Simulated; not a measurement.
Saddle-point search of BH₃O₃ (part 1 of 2)

The run: saddle-point search of BH₃O₃, SMILES OB(O)O. Method and program: HF/LANL2DZ, RHF.

The geometry was optimised with HF/LANL2DZ. Figures and captions count atoms from 1; the log counts them from 0 in places.

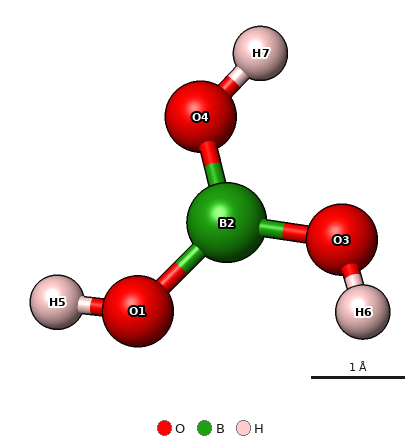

*The starting structure (ball-and-stick view, seen at a tilt; atoms are numbered from 1 in the order of the input).*

**The input**
```yaml
basis:
  gaussian: {orbitals: LANL2DZ.json}
crystal:
  periodic: [false, false, false]
  atoms:
    - {symbol: O, position_ang: [-1.316653, -0.313746, 0.190866]}
    - {symbol: B, position_ang: [-0.000005, -0.000006, -0.000024]}
    - {symbol: O, position_ang: [0.369932, 1.299599, -0.206446]}
    - {symbol: O, position_ang: [0.946713, -0.985866, 0.015551]}
    - {symbol: H, position_ang: [-1.605136, -1.204838, 0.336447]}
    - {symbol: H, position_ang: [-0.262210, 2.005706, -0.222838]}
    - {symbol: H, position_ang: [1.867349, -0.800869, -0.113546]}
hamiltonian: {xc: hf}
saddle:
  max_steps: 80
  final_atoms:
    - {symbol: O, position_ang: [0.125079, 0.980796, 0.923276]}
    - {symbol: B, position_ang: [0.057195, 0.045563, -0.091014]}
    - {symbol: O, position_ang: [-1.034626, 0.068112, -0.902416]}
    - {symbol: O, position_ang: [1.017086, -0.897067, -0.327587]}
    - {symbol: H, position_ang: [0.823251, 1.078972, 1.553918]}
    - {symbol: H, position_ang: [-1.727921, 0.702163, -0.778714]}
    - {symbol: H, position_ang: [1.818467, -1.020659, 0.158268]}
```

Run on 1 thread of AMD EPYC (Zen 5), 32 GiB of memory available, shared host.

Launch command:
```bash
dft run input.yaml --threads 1 --pin off --max-ram 2610MiB --events-out events.jsonl --progress --plain --runs-dir runs
```

**What the program printed**
```
Functional definition: HF
  name "HF"
  exchange = exact_x
  correlation = 0
668 factors; integrals over basis functions are off by at most 7.0e-5 eV
mean field evaluation 1: about -6829.9918 eV, gradient 4.5e1 eV
mean field evaluation 2: about -6829.9948 eV, gradient 4.5e1 eV
mean field evaluation 4: about -6834.0963 eV, gradient 2.3e0 eV
mean field evaluation 8: about -6834.1120 eV, gradient 2.5e-4 eV
mean field -6834.11197055 eV, -251.1489825903 hartree, gradient 2.6e-5 eV, S^2 0.000000; 0 other end points of the search recorded, 0 dependent functions left out
the calculation of the forces begins
reference -6834.11197055 eV, -251.1489825903 hartree; 16, 16 occupied and 26, 26 virtual orbitals, 668 factors
668 factors; integrals over basis functions are off by at most 7.1e-5 eV
mean field evaluation 16: about -6833.7697 eV, gradient 2.8e-1 eV
mean field -6833.76852029 eV, -251.1363610261 hartree, gradient 1.4e-5 eV, S^2 0.000000; 0 other end points of the search recorded, 0 dependent functions left out
[... from here on the field's lines of each further geometry are left out, up to the last ...]
saddle end point (first): F+E_penalty+E_count = -6834.11197055 eV  max|allowed force component| = 2.233e-3 eV/Å  (26 SCF iters)
saddle end point (last): F+E_penalty+E_count = -6833.76852029 eV  max|allowed force component| = 6.107e-3 eV/Å  (27 SCF iters)
saddle step   1: F+E_penalty+E_count = -6833.48066164 eV  max|allowed force component| = 1.275e0 eV/Å  curvature = -5.3498 eV/Å²  mode residual = 6.21e0 eV/Å² (by the climb's estimate)  Δτ_max = 0.0000 Å  (0 rotations, 1 force calls, 27 SCF iters)  cluster: 3 rotations left out, max|force component along them| = 9.640e-8 eV/Å
saddle step   2: F+E_penalty+E_count = -6833.50591363 eV  max|allowed force component| = 1.107e0 eV/Å  curvature = -1.7719 eV/Å²  mode residual = 1.86e0 eV/Å² (by the climb's estimate)  Δτ_max = 0.0593 Å  (0 rotations, 1 force calls, 24 SCF iters)  cluster: 3 rotations left out, max|force component along them| = 6.387e-8 eV/Å
saddle step   3: F+E_penalty+E_count = -6833.51917353 eV  max|allowed force component| = 1.746e-1 eV/Å  curvature = -2.9444 eV/Å²  mode residual = 3.30e0 eV/Å² (by the climb's estimate)  Δτ_max = 0.0672 Å  (0 rotations, 1 force calls, 25 SCF iters)  cluster: 3 rotations left out, max|force component along them| = 4.640e-8 eV/Å
saddle step   4: F+E_penalty+E_count = -6833.51803688 eV  max|allowed force component| = 1.918e-1 eV/Å  curvature = -3.8818 eV/Å²  mode residual = 5.11e0 eV/Å² (by the climb's estimate)  Δτ_max = 0.0279 Å  (0 rotations, 1 force calls, 24 SCF iters)  cluster: 3 rotations left out, max|force component along them| = 7.723e-8 eV/Å
saddle step   5: F+E_penalty+E_count = -6833.51821487 eV  max|allowed force component| = 1.365e-1 eV/Å  curvature = -14.5218 eV/Å²  mode residual = 2.27e1 eV/Å² (by the climb's estimate)  Δτ_max = 0.0135 Å  (0 rotations, 1 force calls, 24 SCF iters)  cluster: 3 rotations left out, max|force component along them| = 5.441e-8 eV/Å
saddle step   6: F+E_penalty+E_count = -6833.51869496 eV  max|allowed force component| = 9.903e-2 eV/Å  curvature = -12.2497 eV/Å²  mode residual = 1.84e1 eV/Å² (by the climb's estimate)  Δτ_max = 0.0072 Å  (0 rotations, 1 force calls, 24 SCF iters)  cluster: 3 rotations left out, max|force component along them| = 6.122e-8 eV/Å
saddle step   7: F+E_penalty+E_count = -6833.51879800 eV  max|allowed force component| = 4.707e-2 eV/Å  curvature = -0.0645 eV/Å² (error put at 0.0054; -0.0695 at half of saddle.amplitude)  mode residual = 1.80e1 eV/Å²  Δτ_max = 0.0016 Å  (1 rotations, 7 force calls, 147 SCF iters)  cluster: 3 rotations left out, max|force component along them| = 5.970e-8 eV/Å
saddle search: the rotation starts from a random direction (saddle.seed = 0)
saddle step   8: F+E_penalty+E_count = -6833.51882458 eV  max|allowed force component| = 1.245e-2 eV/Å  curvature = -0.5706 eV/Å² (error put at 0.0058; -0.5760 at half of saddle.amplitude)  mode residual = 2.00e1 eV/Å²  Δτ_max = 0.0011 Å  (1 rotations, 24 force calls, 487 SCF iters)  cluster: 3 rotations left out, max|force component along them| = 5.943e-8 eV/Å
saddle search: the rotation starts from a random direction (saddle.seed = 0)
saddle step   9: F+E_penalty+E_count = -6833.51885619 eV  max|allowed force component| = 1.083e-2 eV/Å  curvature = -0.6597 eV/Å²  mode residual = 2.01e1 eV/Å²  Δτ_max = 0.0020 Å  (1 rotations, 15 force calls, 306 SCF iters)  cluster: 3 rotations left out, max|force component along them| = 5.929e-8 eV/Å
saddle step  10: F+E_penalty+E_count = -6833.50928814 eV  max|allowed force component| = 2.036e0 eV/Å  curvature = +0.7366 eV/Å²  mode residual = 1.16e-16 eV/Å² (by the climb's estimate)  Δτ_max = 0.1500 Å  (0 rotations, 1 force calls, 29 SCF iters)  cluster: 3 rotations left out, max|force component along them| = 1.406e-7 eV/Å
saddle step  11: F+E_penalty+E_count = -6833.58103348 eV  max|allowed force component| = 4.081e-1 eV/Å  curvature = -4.6397 eV/Å²  mode residual = 6.01e0 eV/Å² (by the climb's estimate)  Δτ_max = 0.0279 Å  (0 rotations, 1 force calls, 25 SCF iters)  cluster: 3 rotations left out, max|force component along them| = 9.803e-8 eV/Å
saddle step  12: F+E_penalty+E_count = -6833.56626418 eV  max|allowed force component| = 7.638e-1 eV/Å  curvature = -3.0565 eV/Å²  mode residual = 3.10e0 eV/Å² (by the climb's estimate)  Δτ_max = 0.0388 Å  (0 rotations, 1 force calls, 25 SCF iters)  cluster: 3 rotations left out, max|force component along them| = 1.229e-7 eV/Å
saddle step  13: F+E_penalty+E_count = -6833.57797468 eV  max|allowed force component| = 5.219e-1 eV/Å  curvature = -4.8914 eV/Å²  mode residual = 5.49e0 eV/Å² (by the climb's estimate)  Δτ_max = 0.0229 Å  (0 rotations, 1 force calls, 24 SCF iters)  cluster: 3 rotations left out, max|force component along them| = 1.134e-7 eV/Å
saddle step  14: F+E_penalty+E_count = -6833.58371021 eV  max|allowed force component| = 4.480e-1 eV/Å  curvature = -4.7774 eV/Å²  mode residual = 5.43e0 eV/Å² (by the climb's estimate)  Δτ_max = 0.0343 Å  (0 rotations, 1 force calls, 25 SCF iters)  cluster: 3 rotations left out, max|force component along them| = 1.227e-7 eV/Å
saddle step  15: F+E_penalty+E_count = -6833.58970893 eV  max|allowed force component| = 3.168e-1 eV/Å  curvature = -3.0227 eV/Å²  mode residual = 3.36e0 eV/Å² (by the climb's estimate)  Δτ_max = 0.0236 Å  (0 rotations, 1 force calls, 24 SCF iters)  cluster: 3 rotations left out, max|force component along them| = 1.168e-7 eV/Å
saddle step  16: F+E_penalty+E_count = -6833.59947591 eV  max|allowed force component| = 4.683e-1 eV/Å  curvature = -4.5923 eV/Å²  mode residual = 5.83e0 eV/Å² (by the climb's estimate)  Δτ_max = 0.0300 Å  (0 rotations, 1 force calls, 24 SCF iters)  cluster: 3 rotations left out, max|force component along them| = 1.057e-7 eV/Å
saddle step  17: F+E_penalty+E_count = -6833.61456651 eV  max|allowed force component| = 4.461e-1 eV/Å  curvature = -4.5210 eV/Å²  mode residual = 5.26e0 eV/Å² (by the climb's estimate)  Δτ_max = 0.0300 Å  (0 rotations, 1 force calls, 25 SCF iters)  cluster: 3 rotations left out, max|force component along them| = 1.023e-7 eV/Å
saddle step  18: F+E_penalty+E_count = -6833.62996178 eV  max|allowed force component| = 3.823e-1 eV/Å  curvature = -4.1122 eV/Å²  mode residual = 4.63e0 eV/Å² (by the climb's estimate)  Δτ_max = 0.0300 Å  (0 rotations, 1 force calls, 24 SCF iters)  cluster: 3 rotations left out, max|force component along them| = 8.809e-8 eV/Å
saddle step  19: F+E_penalty+E_count = -6833.63794419 eV  max|allowed force component| = 2.903e-1 eV/Å  curvature = -3.9769 eV/Å²  mode residual = 4.47e0 eV/Å² (by the climb's estimate)  Δτ_max = 0.0300 Å  (0 rotations, 1 force calls, 24 SCF iters)  cluster: 3 rotations left out, max|force component along them| = 6.489e-8 eV/Å
saddle step  20: F+E_penalty+E_count = -6833.64390482 eV  max|allowed force component| = 2.275e-1 eV/Å  curvature = -3.9019 eV/Å²  mode residual = 4.63e0 eV/Å² (by the climb's estimate)  Δτ_max = 0.0300 Å  (0 rotations, 1 force calls, 24 SCF iters)  cluster: 3 rotations left out, max|force component along them| = 5.449e-8 eV/Å
saddle step  21: F+E_penalty+E_count = -6833.64820035 eV  max|allowed force component| = 1.409e-1 eV/Å  curvature = -4.0186 eV/Å²  mode residual = 5.43e0 eV/Å² (by the climb's estimate)  Δτ_max = 0.0281 Å  (0 rotations, 1 force calls, 24 SCF iters)  cluster: 3 rotations left out, max|force component along them| = 6.762e-8 eV/Å
saddle step  22: F+E_penalty+E_count = -6833.64939632 eV  max|allowed force component| = 4.147e-2 eV/Å  curvature = -1.4557 eV/Å² (error put at 0.0069; -1.4621 at half of saddle.amplitude)  mode residual = 3.11e0 eV/Å²  Δτ_max = 0.0150 Å  (1 rotations, 13 force calls, 266 SCF iters)  cluster: 3 rotations left out, max|force component along them| = 7.453e-8 eV/Å
saddle search: the rotation starts from a random direction (saddle.seed = 0)
saddle search: the force at step 23 is within saddle.f_tol, and the search now checks the order of the point unasked, since it climbed between two end points, along a mode that its own estimate gave (saddle.final_atoms): at most 100 rotations across the mode and 206 force calls, two more next to a line or behind a second negative curvature, two more where it reads a positive, two for each turn that reads one and six more at each negative that it reads, and up to 22 at one that stands (24 where saddle.amplitude is under 0.005 Å), over each length that the point is read over (saddle.order_check: false declines the check)
the calculation of the forces begins
reference -6833.64927775 eV, -251.1319789434 hartree; 16, 16 occupied and 26, 26 virtual orbitals, 668 factors
668 factors; integrals over basis functions are off by at most 7.0e-5 eV
mean field evaluation 992: about -6833.6343 eV, gradient 2.2e0 eV
mean field -6833.64930832 eV, -251.1319800670 hartree, gradient 2.6e-5 eV, S^2 0.000000; 1 other end points of the search recorded, 0 dependent functions left out
the calculation of the forces begins
reference -6833.64930832 eV, -251.1319800670 hartree; 16, 16 occupied and 26, 26 virtual orbitals, 668 factors
saddle step  23: F+E_penalty+E_count = -6833.64930832 eV  max|allowed force component| = 1.452e-2 eV/Å  curvature = -1.4914 eV/Å² (error put at 0.0070; -1.4980 at half of saddle.amplitude)  mode residual = 3.63e0 eV/Å²  Δτ_max = 0.0128 Å  (1 rotations, 60 force calls, 1208 SCF iters)  order check (unasked): positive, curvature across the mode = +1.8804 eV/Å²; +1.6255 less its residual, +1.6246 less it at half of saddle.amplitude; error put at 0.0009 (50 force calls)  cluster: 3 rotations left out, max|force component along them| = 8.058e-8 eV/Å
saddle search: converged on a point 0.463 eV over the first end point and 0.119 eV over the last (a height may lie 8.0e-5 eV lower or 8.0e-5 eV higher, as its energies on support functions err as they are read and their second-order corrections leave open); that the paths down from it lead to those two is not shown, since the search did not follow them: a relaxation from the point displaced along its mode, and one against it, show where they lead (saddle.final_atoms)
Total energy: -6833.64930832 eV, -251.1319800670 hartree
Atom 0 at    -1.178897    -0.432258     0.106565 Å, force    -0.011083    -0.000718    -0.000748 eV/Å
Atom 1 at     0.077216     0.129644     0.041934 Å, force     0.000059     0.012114    -0.002828 eV/Å
Atom 2 at     0.164001     1.468776    -0.190436 Å, force     0.002110    -0.002894    -0.000013 eV/Å
Atom 3 at     1.218150    -0.599734     0.246476 Å, force     0.013340    -0.014517    -0.005573 eV/Å
Atom 4 at    -1.334753    -1.337922     0.335278 Å, force     0.002301    -0.004227     0.001274 eV/Å
Atom 5 at    -0.609872     2.011830    -0.256507 Å, force    -0.000654     0.001440     0.000410 eV/Å
Atom 6 at     1.664146    -1.240355    -0.283300 Å, force    -0.006073     0.008802     0.007478 eV/Å
Dipole moment:    -0.233781    -0.515184    -0.210646 e Å
```

**Trajectory as extended XYZ (Å, eV, eV/Å), 23 frames, from step=1 to step=23**
```
7
Properties=species:S:1:pos:R:3:forces:R:3 step=1 energy=-6833.48066
O    -1.2300   -0.4310    0.1946   -0.5234   0.5295  -0.0060
B     0.0063    0.1211   -0.0161    0.7614  -0.2923  -0.0486
O     0.2056    1.4565   -0.2062   -1.0428   0.3070   0.0784
O     1.0846   -0.6558   -0.0415    0.4502  -1.2752   0.1102
H    -1.3828   -1.3562    0.3293    0.1552   0.0885  -0.0301
H    -0.5512    2.0282   -0.1917    0.1052   0.2925  -0.0482
H     1.8674   -1.1628   -0.0684    0.0942   0.3500  -0.0558
7
Properties=species:S:1:pos:R:3:forces:R:3 step=2 energy=-6833.50591
O    -1.2155   -0.4119    0.1907   -0.2699   0.2319   0.0051
B     0.0337    0.1204   -0.0185    0.6837  -0.1578  -0.0669
O     0.1726    1.4700   -0.2043   -0.4845  -0.0055   0.0580
O     1.1290   -0.6555   -0.0465   -1.1067   0.4808   0.0725
H    -1.3766   -1.3344    0.3255    0.0641  -0.0116  -0.0064
H    -0.5943    2.0306   -0.1872    0.1350   0.0297  -0.0190
H     1.8510   -1.2191   -0.0597    0.9783  -0.5675  -0.0433
7
Properties=species:S:1:pos:R:3:forces:R:3 step=3 energy=-6833.51917
O    -1.2028   -0.3967    0.1875   -0.0811  -0.0502   0.0009
B     0.0566    0.1247   -0.0246    0.1325   0.0106   0.0299
O     0.1442    1.4813   -0.2022    0.0449  -0.1122  -0.0078
O     1.1638   -0.6353   -0.0534    0.0303   0.1746  -0.0363
H    -1.3682   -1.3187    0.3232    0.0080  -0.0126  -0.0001
H    -0.6303    2.0285   -0.1817    0.0380  -0.0559   0.0029
H     1.8367   -1.2839   -0.0487   -0.1727   0.0456   0.0105
```

Run time: the run behind this (7 atoms in its input) needed 39 s (wall time) on one thread of AMD EPYC 9R45 (Zen 5). The machine was shared, and the program was a development build.
